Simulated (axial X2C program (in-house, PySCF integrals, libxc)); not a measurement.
Run report: CaS⁺, relativistic diatomic calculation

System: CaS⁺, single determinant with M_S = 1/2 and |Λ| = 1.
Method: PBE0, spin-free X2C-1e, Ca dyall-cv3z, S dyall-av3z (cores contracted) (axial X2C program (in-house, PySCF integrals, libxc)).

### The program's output
```
spin-free X2C-1e  PBE0
basis functions 167  fitting functions 659  grid points 5079
iter        total energy     max residual
   1      -1077.394718259     1.86e+00
   2      -1078.722940768     1.25e+00
   3      -1079.200975216     9.11e-02
   4      -1079.239141056     4.08e-02
   5      -1079.245455207     8.89e-03
   6      -1079.246252695     4.28e-03
   7      -1079.246406753     4.11e-03
   8      -1079.246470055     1.13e-03
   9      -1079.246498605     1.12e-03
  10      -1079.246503395     2.35e-04
  11      -1079.246504133     1.47e-04
  12      -1079.246504286     1.06e-04
  13      -1079.246504328     4.27e-05
  14      -1079.246504344     2.84e-05
  15      -1079.246504350     1.07e-05
converged
one-electron -1614.13224026  Coulomb 527.56306491  exact exchange -15.13430568  xc functional -46.57551720  nuclear repulsion 69.03249388
```

### The points of the curve

```
R (Å)   E (hartree)  dipole (D; origin at the first atom, positive when the second is positive)  highest filled (eV)  lowest empty (eV)
2.306  −1079.241703                                                                       −4.11               −11.48              −9.06
2.379  −1079.245488                                                                       −4.36               −11.27              −8.87
2.453  −1079.246504                                                                       −4.59               −11.07              −8.68
2.539  −1079.245018                                                                       −4.85               −10.86              −8.48
2.625  −1079.241397                                                                       −5.09               −10.67              −8.30
```

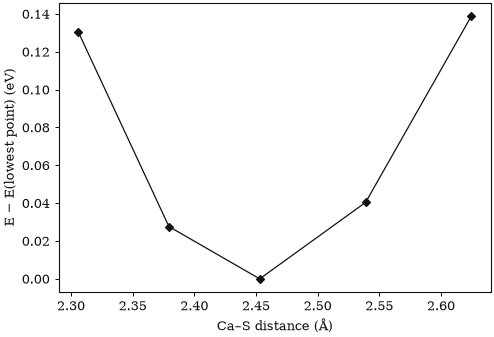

Figure 1. Energy at 5 bond lengths, for one set of occupations held fixed; the line joins the points. A polynomial of degree 3 through 5 points gives rₑ = 2.448 Å, ωₑ = 408.3 cm⁻¹ and Bₑ = 0.1584 cm⁻¹. The minimum lies 2.83 eV below Ca⁺ + S, each computed as one determinant at the same level.

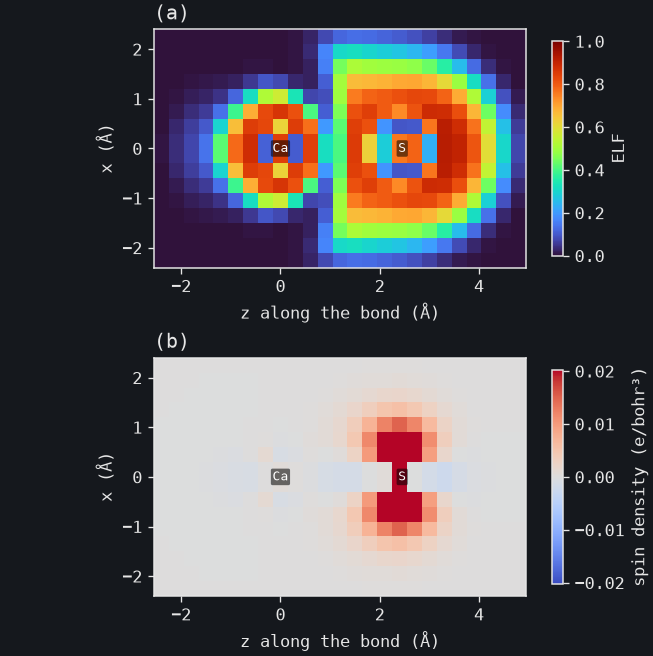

Figure 2. (a) electron localisation function; (b) spin density, in a plane that holds the axis, at 2.45 Å, on points 0.3 Å apart (one half computed, the other mirrored); the structure near the nuclei is finer than these points.

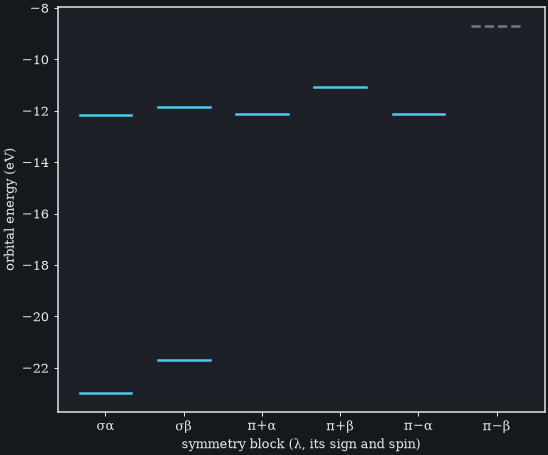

Figure 3. Orbital energies near the frontier at 2.45 Å, filled (solid) and empty (dashed); a label such as π−α means λ = −1 and α spin. The highest filled orbital (π+β; 81 % S p, 12 % Ca d) lies at −11.07 eV, the lowest empty one (π−β; 76 % S p, 16 % Ca d) at −8.68 eV.

### The input
```
{"zs": [20, 16], "q": 1, "bas": ["dyall-cv3z", "dyall-av3z"], "levels": ["PBE0", "HF", "TPSS"], "cc": true, "r0": 2.41, "thr": -2.0, "nmax": 90, "npts": 10, "nst": 2, "ntry": 6}
```

The line is the task of a batch: nuclear charges, charge, bases, the levels to run, a first guess of the distance and further settings. This report covers PBE0 without spin-orbit coupling. The log is that of the reference distance 2.453 Å.

Launched within a batch (the task file carries these settings):
```bash
python <driver script> task.json out
```

### Results in brief

- outcome: converged
- bond length rₑ: 2.448 Å
- ωₑ: 408.3 cm⁻¹
- energy at the minimum: −1079.24651 hartree
- depth below the fragments: 2.83 eV
- largest ⟨S²⟩ along the curve: 0.76
- hardware: 1 thread of Intel Xeon (Sapphire Rapids), 64 GiB of memory available, shared host
- wall time: 5.5 s
- peak memory: 0.93 GiB

### Notes

To bear in mind: 5 of the 10 points asked for were kept.
